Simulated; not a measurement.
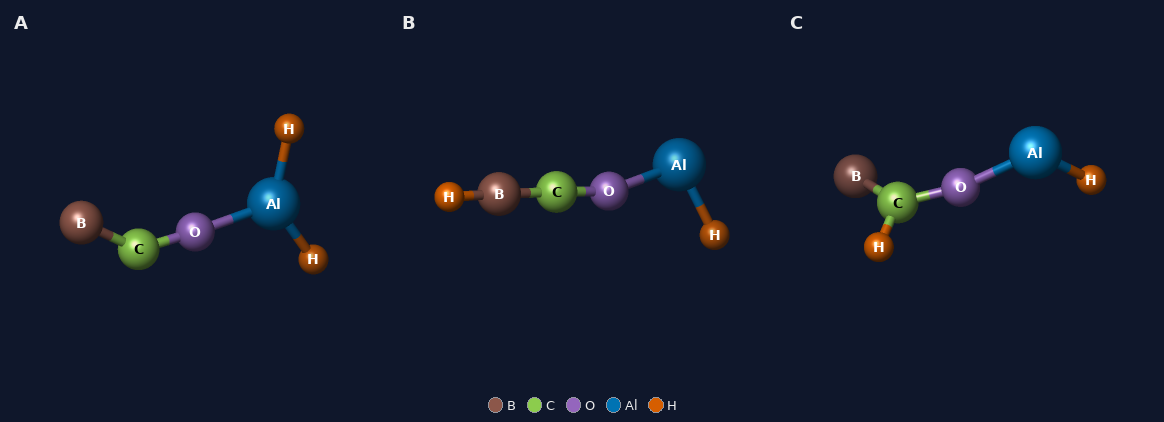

3 stationary structures of one formula. Geometries: PBE-D4/def2-SVP. Electronic energies: PBE-D4/def2-SVP, without zero-point energy. No frequency run is at hand to confirm each as a minimum.

Which is lowest in energy, and by how much?

B is lowest; C lies 34.8 kcal/mol above it (C1), A lies 46.7 kcal/mol above it (Cs).

Time and hardware: 3 timed runs behind this (inputs of 6 atoms) took 8.5 to 27 s of wall time each, on 2 threads of Arm Neoverse V2. The hosts were shared with other jobs. The program was a development build.
